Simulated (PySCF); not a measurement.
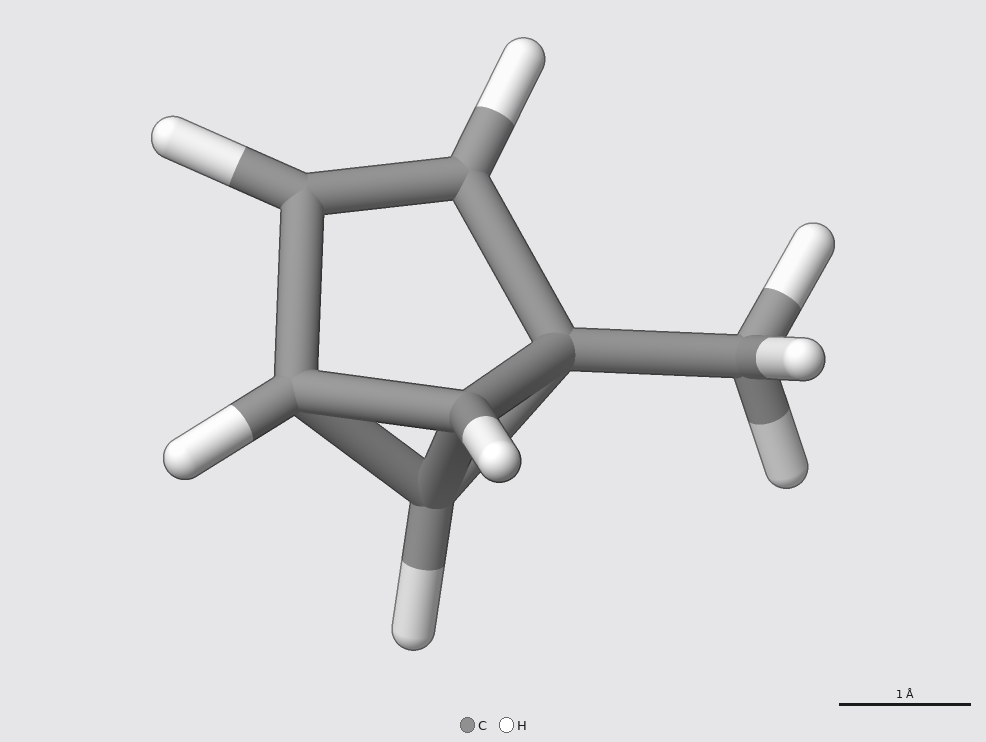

The picture shows a molecular structure as a stick model.

Geometry: a frame of a GFN2-xTB molecular-dynamics simulation, not a minimum.

What does the picture show?

The molecule is C₇H₈. As SMILES it reads `C[C@@]12C=C[C@H]3[C@@H]1[C@H]32`. Independent rings (smallest set): 2 of 3 members, 1 of 5 members. Among its groups: alkene. Coordination, clear cases only: 1 C tetrahedral; 2 C trigonal planar.

Time and hardware: the PBE0/pcSseg-1 NMR shielding run behind this (15 atoms in its input) took 38 s of wall time on one thread (processor not recorded).
